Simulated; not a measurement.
# Atomic motion in the optical modes of ScAlN₂

ScAlN₂ (space group P3m1, No. 156). Drawn are three of the zone-centre modes. The arrows give direction and relative size of each atom's displacement. Modes computed with PBEsol by linear response (a plane-wave cutoff of 420 eV and 9 × 9 × 6 k-points), at the computed lattice constants.

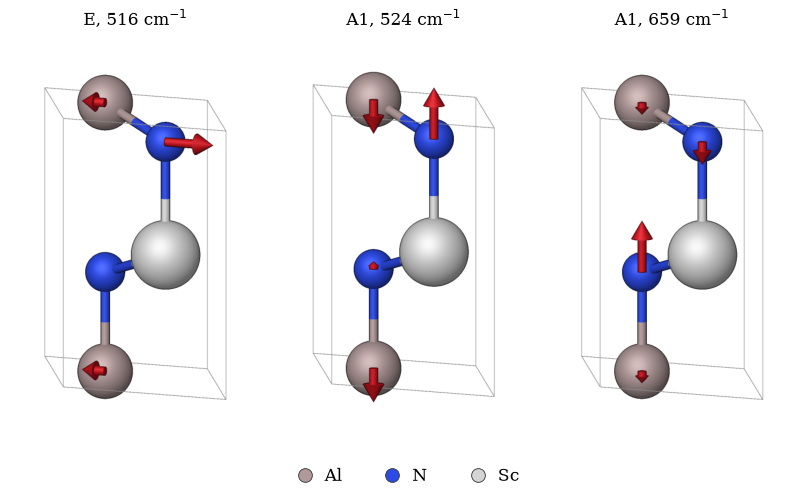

- The E mode at 516 cm⁻¹ is twofold, so the motion can also point elsewhere; in it the Sc atom stays at rest and the Al atom and the N atoms move. It absorbs infrared light.
- The A1 mode at 524 cm⁻¹: N has 54 % of the kinetic energy. It absorbs infrared light.
- The A1 mode at 659 cm⁻¹: N has 92 % of the kinetic energy.
- For polar vibrations these are the transverse frequencies; the longitudinal partner, which the crystal's own electric field lifts, lies higher.

The structure was drawn up for calculations; no measured crystal of this kind stands behind it.

The run (DFPT phonons, PBEsol, ScAlN2, 4 atoms, k-mesh 9×9×6, cutoff 420 eV) took 31 s on 8 threads of Arm Neoverse V2, shared host.
